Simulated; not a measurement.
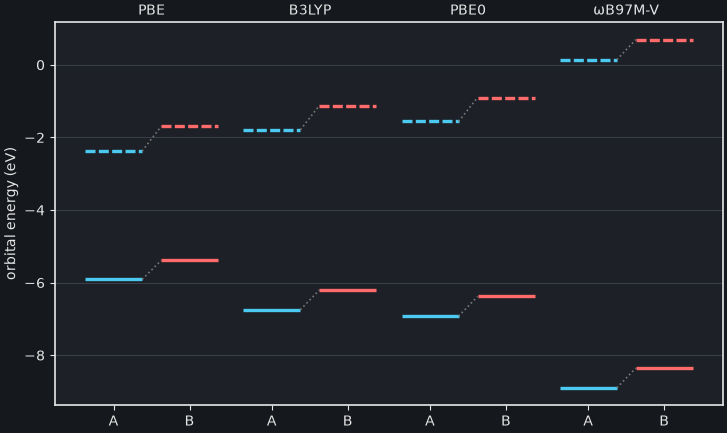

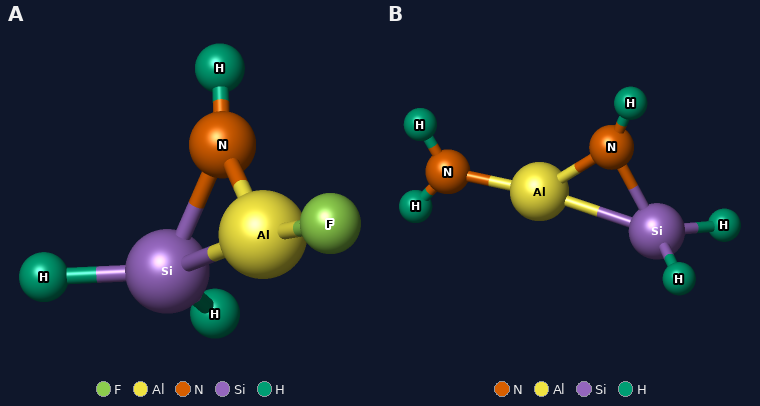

One change: A, AlSiNH₃F (SMILES [F][Al]1[NH][SiH2]1), becomes B, AlSiN₂H₅ (SMILES [NH2][Al]1[NH][SiH2]1). F on Al is replaced by NH₂. HOMO (solid) and LUMO (dashed) computed in def2-TZVPP at PBE0-D4/def2-TZVP geometries, both minima by their frequencies, gas phase. Empty levels above zero depend strongly on the basis.

What does the change do to HOMO and LUMO?

PBE: the HOMO rises by 0.52 eV, the LUMO rises by 0.68 eV, and the separation goes from 3.54 to 3.69 eV. B3LYP: the HOMO rises by 0.55 eV, the LUMO rises by 0.67 eV, and the separation goes from 4.96 to 5.08 eV. PBE0: the HOMO rises by 0.54 eV, the LUMO rises by 0.66 eV, and the separation goes from 5.37 to 5.48 eV. ωB97M-V: the HOMO rises by 0.54 eV, the LUMO rises by 0.56 eV, and the separation goes from 9.04 to 9.05 eV.

Do the functionals agree on the effect?

They agree on the direction for both levels; the HOMO shift lies between 0.52 and 0.55 eV and the LUMO shift between 0.56 and 0.68 eV, while the separations themselves differ by up to 5.5 eV between functionals.
